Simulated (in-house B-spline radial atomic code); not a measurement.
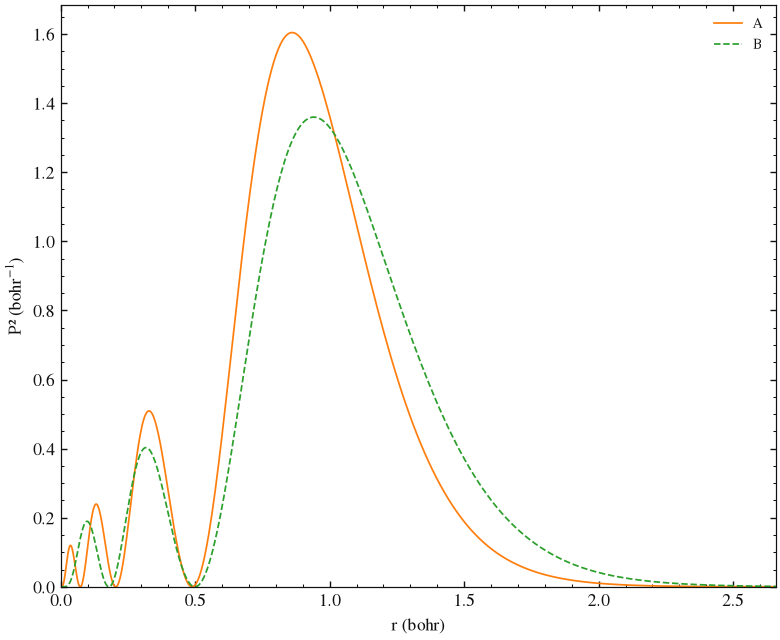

The polonium ion Po¹¹⁺ in the configuration [Xe] 4f14 5d5 (high spin). Computed with an in-house B-spline radial code: non-relativistic revTPSS, spin-polarised, spherical fractional occupations, point nucleus, basis-set limit.

```
Z = 84
electrons = 73.0
configuration = [Xe] 4f14 5d5
hamiltonian = nr
method = revtpss,revtpss
spin_polarised = True
```

The run was one of a batch (task.json lists them), launched with:
```bash
python run_scf.py task.json out
```

The plot shows the radial probability densities P² of 5d up and 5p up.

Which curve belongs to which orbital?

Answer. A is 5p up; B is 5d up. 5p up: outer maximum at 0.860 bohr, ⟨r⟩ = 0.916 bohr, 3 nodes, eigenvalue −273.6 eV; 5d up: outer maximum at 0.941 bohr, ⟨r⟩ = 1.02 bohr, 2 nodes, eigenvalue −205.6 eV.

The calculation behind this took 0.45 s of wall time on one thread (processor not recorded).
